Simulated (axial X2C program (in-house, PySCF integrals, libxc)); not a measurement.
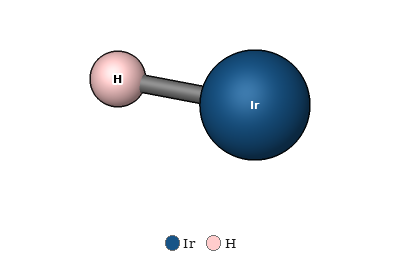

*The molecule at the reference distance of 1.545 Å.*

## Relativistic diatomic calculation, with input and output: IrH⁻

System: IrH⁻, single determinant with M_S = 1/2 and |Λ| = 2.
Method: PBE0, spin-free X2C-1e, Ir dyall-acv3z, H dyall-av3z (cores contracted) (axial X2C program (in-house, PySCF integrals, libxc)).

## Input file
```
{"zs": [77, 1], "q": -1, "bas": ["dyall-acv3z", "dyall-av3z"], "levels": ["PBE0", "HF", "TPSS"], "cc": true, "r0": 1.54, "thr": -2.0, "nmax": 90, "npts": 10, "nst": 2, "ntry": 6}
```

The line is the task of a batch: nuclear charges, charge, bases, the levels to run, a first guess of the distance and further settings. This report covers PBE0 without spin-orbit coupling. The log is that of the reference distance 1.545 Å.

Launched within a batch (the task file carries these settings):
```bash
python <driver script> task.json out
```

## The program's output
```
spin-free X2C-1e  PBE0
basis functions 213  fitting functions 1053  grid points 5069
iter        total energy     max residual
   1     -17829.955020384     1.14e+01
   2     -17830.152986978     3.34e-02
   3     -17830.153397781     4.49e-02
   4     -17830.153440866     1.37e-03
   5     -17830.153441624     6.43e-03
   6     -17830.153445531     1.66e-04
   7     -17830.153445548     3.44e-04
   8     -17830.153445649     2.61e-05
   9     -17830.153445661     2.85e-05
  10     -17830.153445671     7.40e-06
converged
one-electron -24524.92188229  Coulomb 7021.76520004  exact exchange -86.97363493  xc functional -266.39636164  nuclear repulsion 26.37323317
```

## The points of the curve

| R (Å) | E (hartree) | dipole (D; origin at the first atom, positive when the second is positive) | highest filled (eV) | lowest empty (eV) |
| --- | --- | --- | --- | --- |
| 1.452 | −17830.150444 | −0.64 | 0.48 | 1.95 |
| 1.499 | −17830.152901 | −0.66 | 0.46 | 1.95 |
| 1.545 | −17830.153446 | −0.69 | 0.44 | 1.95 |
| 1.599 | −17830.152178 | −0.73 | 0.44 | 1.95 |
| 1.653 | −17830.149341 | −0.78 | 0.44 | 1.95 |

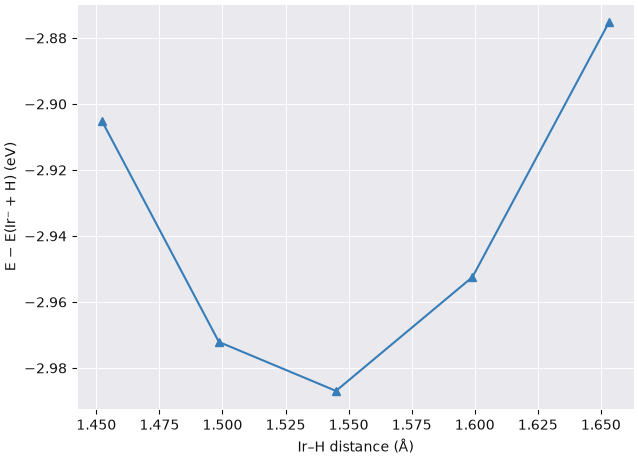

*Energy at 5 bond lengths, for one set of occupations held fixed; the line joins the points.*

A polynomial of degree 3 through 5 points gives rₑ = 1.537 Å, ωₑ = 2328 cm⁻¹ and Bₑ = 7.121 cm⁻¹. The minimum lies 2.99 eV below Ir⁻ + H, each computed as one determinant at the same level.

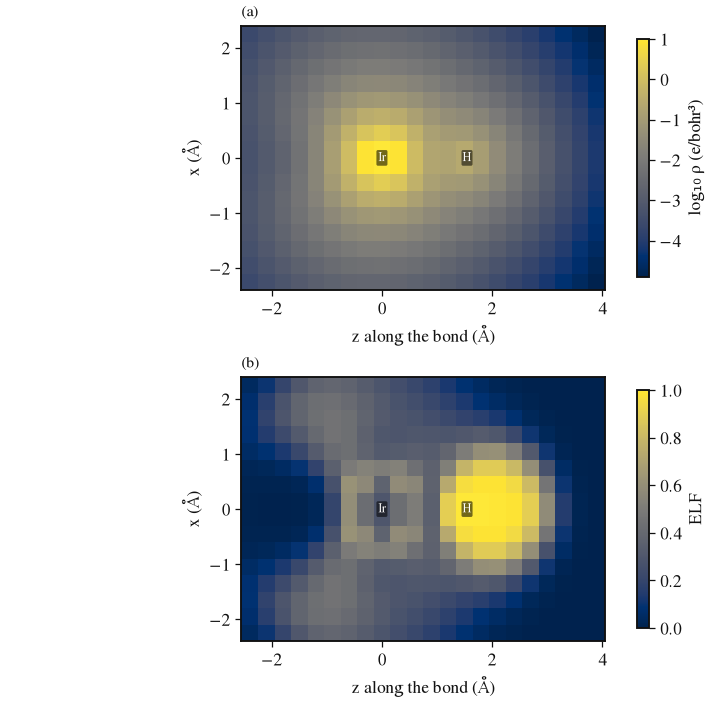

*(a) electron density on a logarithmic scale; (b) electron localisation function, in a plane that holds the axis, at 1.54 Å, on points 0.3 Å apart (one half computed, the other mirrored); the structure near the nuclei is finer than these points.*

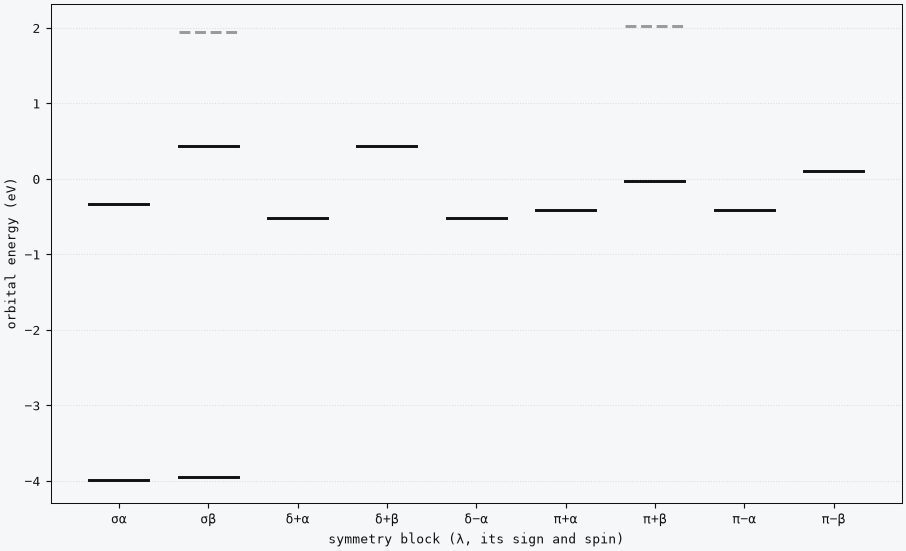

*Orbital energies near the frontier at 1.54 Å, filled (solid) and empty (dashed); a label such as π−α means λ = −1 and α spin.*

The highest filled orbital (δ+β; 98 % Ir d) lies at 0.44 eV, the lowest empty one (σβ; 98 % Ir p) at 1.95 eV. A filled level above zero is held only by the finite basis .

## Summary

- outcome: converged; a filled level lies above zero
- bond length rₑ: 1.537 Å
- ωₑ: 2328 cm⁻¹
- energy at the minimum: −17830.15347 hartree
- depth below the fragments: 2.99 eV
- largest ⟨S²⟩ along the curve: 0.82
- hardware: 1 thread of Arm Neoverse V2, 24 GiB of memory available, shared host
- wall time: 9 s
- peak memory: 0.72 GiB

## Notes

The highest filled level (PBE0, up to 0.48 eV) lies above zero. That is common for anions, where the functional's self-interaction leaves the outer electrons unbound; only the finite basis holds them, so such levels depend on it. Caveats: 5 of the 10 points asked for were kept.
